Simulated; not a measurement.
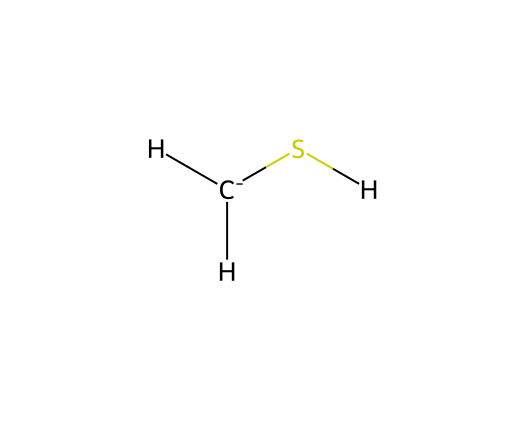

The picture comes from a calculation with the program.

Skeletal drawing of a molecule. State: charge −1, singlet.

> Give its SMILES.

[CH2-]S

> What is the molecular formula?

CH3S, charge -1.

> An optimisation with PBE0-D4/def2-TZVPD gave a structure of which point group?

Cs.

Run time: the PBE0-D4/def2-TZVPD relaxation behind this (5 atoms in its input) took 11 s of wall time on 2 threads of Arm Neoverse V1. The host was shared, so the time is rough. The program was a development build.
